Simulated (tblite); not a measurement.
# Frequency calculation, with input and output: C$_{4}$H$_{12}$Si

C$_{4}$H$_{12}$Si, SMILES C[Si](C)(C)C, computed with GFN2-xTB harmonic vibrations, gas phase (tblite 0.8.0).

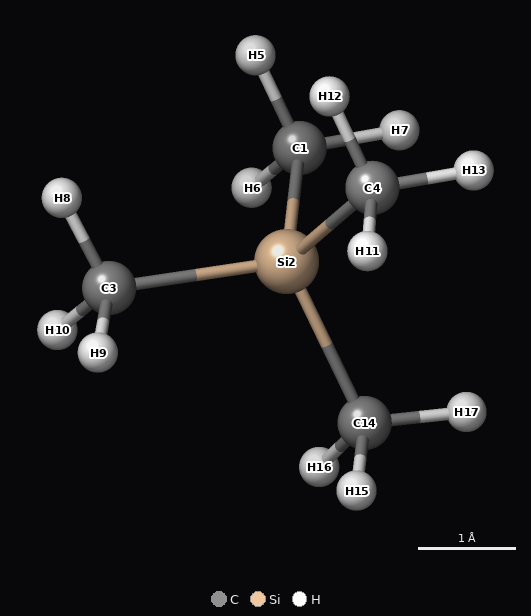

Fig. 1: The structure as given in the input (ball-and-stick view, seen at a tilt; atoms are numbered from 1 in the order of the input). Bond lengths as drawn: C–H 1.09 Å and C–Si 1.91 Å.

### Input
```
{"job": {"kind": "ir", "xc": "GFN2-xTB", "basis": "xTB"}, "charge": 0, "multiplicity": 1}
C     -1.489341     0.992355     0.113120
Si     0.016686    -0.062958     0.626280
C      1.619428     0.838090     0.113781
C     -0.061743    -1.763747    -0.237630
H     -1.509129     1.158214    -0.959751
H     -1.469879     1.966594     0.592564
H     -2.424169     0.512088     0.386579
H      1.657899     0.995042    -0.959906
H      2.500550     0.268271     0.392785
H      1.696605     1.811139     0.589297
H      0.778995    -2.389378     0.045859
H     -0.041645    -1.661337    -1.318339
H     -0.969490    -2.299467     0.023277
C      0.008074    -0.314901     2.518290
H      0.869180    -0.891133     2.843069
H      0.034070     0.635398     3.043434
H     -0.881297    -0.845790     2.844712
```

The first line tells a small driver script what to run in tblite; the rest is the geometry in Å.

Machine: 1 CPU thread, shared host.

Launch command:
```bash
OMP_NUM_THREADS=1 python <driver script> task.json out
```

### What the program printed
```
mode    cm-1     km/mol
  1      84.5      0.00
  2     105.4      0.00
  3     109.4      0.00
  4     113.3      0.00
  5     155.6      0.00
  6     156.8      0.00
  7     201.3      7.15
  8     201.5      7.08
  9     202.2      7.20
 10     604.7      0.00
 11     728.8     11.03
 12     729.0     10.93
 13     730.1     10.94
 14     777.3      0.00
 15     777.6      0.01
 16     777.9      0.01
 17     803.2      0.01
 18     803.8      0.01
 19     877.0    278.19
 20     877.1    279.11
 21     877.6    278.10
 22    1374.7     14.88
 23    1374.8     14.88
 24    1375.0     14.85
 25    1379.7      0.01
 26    1487.0      0.00
 27    1487.1      0.00
 28    1487.3      0.00
 29    1490.4      0.00
 30    1490.6      0.00
 31    1495.4      0.22
 32    1495.6      0.23
 33    1495.7      0.23
 34    3038.3      5.06
 35    3038.6      2.31
 36    3038.9      8.94
 37    3040.7     16.12
 38    3041.0     11.94
 39    3041.1     26.43
 40    3041.4     24.38
 41    3041.9      2.50
 42    3043.1      4.23
 43    3048.5     85.49
 44    3048.8     87.82
 45    3049.3     98.15
ZPE 386.626  H(298)-E 414.860  G(298)-E 298.596 kJ/mol  S 389.95 J/(mol K)
```

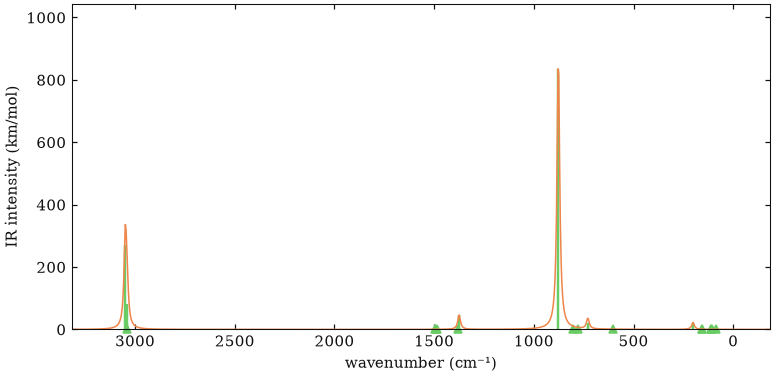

Fig. 2: Harmonic infrared spectrum, unscaled: sticks (degenerate modes added up, dark ones marked on the axis) with a Lorentzian envelope of 16 cm⁻¹ full width, scaled to the tallest stick. 45 modes from 84 to 3049 cm⁻¹, none imaginary. The strongest line is at 877 cm⁻¹ (835 km/mol).

### Key numbers

```csv
quantity,value
outcome,converged
total energy,−445.9125 eV
zero-point energy,92.4060 kcal/mol
peak memory,0.55 GiB
```

The GFN2-xTB harmonic vibrations run behind this (17 atoms in its input) took 0.42 s of wall time on one thread of Arm Neoverse V2. The machine was shared, so the time is rough.
